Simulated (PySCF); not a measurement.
## Electronic structure of C₃H₆BF₃O (B(OCMe2)F3) in real space

Input file:

```
{"job": {"kind": "uv", "xc": "CAM-B3LYP", "basis": "def2-SVPD", "ip": false, "nstates": 10}, "charge": 0, "multiplicity": 1}
B     -0.521280    -0.950293    -1.869017
O     -0.482630    -0.951010    -0.193880
C     -0.009312    -0.048367     0.501052
C     -0.052640    -0.203422     1.979074
C      0.590485     1.177759    -0.088388
H      0.968722    -0.124809     2.385841
H     -0.625873     0.632465     2.412271
H     -0.505587    -1.161144     2.259728
H     -0.168080     1.661497    -0.723132
H      1.395576     0.874654    -0.775455
H      0.963334     1.869062     0.675373
F      0.795784    -0.877809    -2.213386
F     -1.235328     0.172821    -2.164556
F     -1.132600    -2.115223    -2.142296
```

Command:

```sh
OMP_NUM_THREADS=1 python probes_run.py task.json out
```

Geometry: PBE0-D3(BJ)/def2-SVP.

Level of theory: PySCF 2.14.0, CAM-B3LYP/def2-SVPD, SCF density, gas phase.

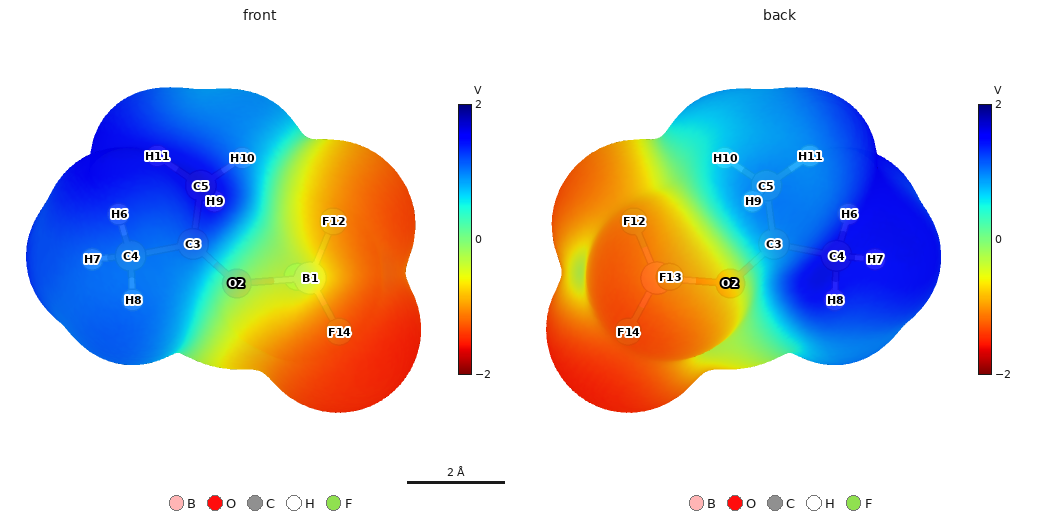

Figure 1. The molecular electrostatic potential painted on the density surface at 0.001 e/bohr³, seen from the front and from behind; red is negative and blue positive.

Where is the surface potential most negative and most positive?

Answer. The most negative region (about −1.5 V) lies over F14, the most positive (about +1.6 V) over C3, H6 and H7.

What dipole moment does the calculation give?

Answer. Its dipole moment is 7.41 D.

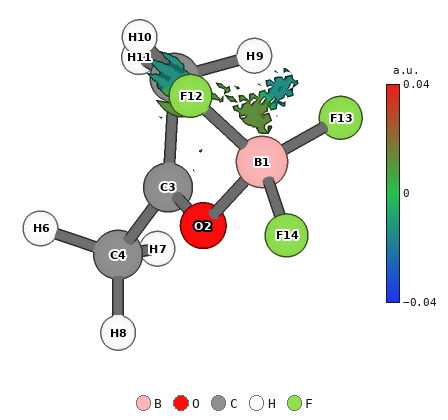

Figure 2. Non-covalent interaction (NCI) plot: the surface where the reduced density gradient is 0.4, for densities under 0.05 a.u., coloured by sign(λ₂)ρ; seen at an oblique angle.

Identify the weak interactions.

Answer. Between H9 and C5 on one side and F13 and B1 on the other: a weak contact, attractive (blue-green) on one side and crowded (olive to red) on the other; between H10 and C5 on one side and F12 on the other: a weak contact, attractive (blue-green) on one side and crowded (olive to red) on the other.

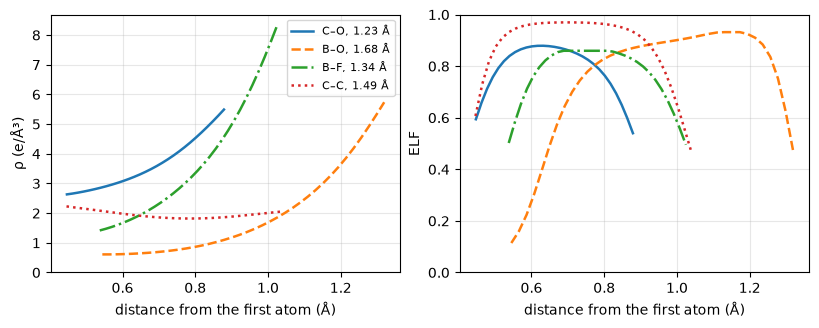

Figure 3. Electron density and electron localisation function along straight lines between neighbouring atoms. The curves leave out the atomic cores.

What can be read from the curves?

Answer. C–O (1.23 Å): ρ at the midpoint is about 3.1 e/Å³; the ELF peaks at about 0.90 between the atoms; a polar covalent bond.
B–O (1.68 Å): ρ at the midpoint is about 0.96 e/Å³; the ELF peaks at about 0.95 between the atoms; a polar covalent bond.
B–F (1.34 Å): the density is about 2.1 e/Å³ at the midpoint; the ELF peaks at about 0.85 between the atoms; a shared but strongly polarised pair.
C–C (1.49 Å): ρ is about 1.8 e/Å³ halfway; the ELF peaks at about 0.95 between the atoms: a shared electron pair.

Run time: the TDDFT CAM-B3LYP/def2-SVPD run behind this (14 atoms in its input) took 2.3 min of wall time on one thread of Intel Xeon at 2.5 GHz, with a peak memory of 1 GiB. The host was shared with other jobs.
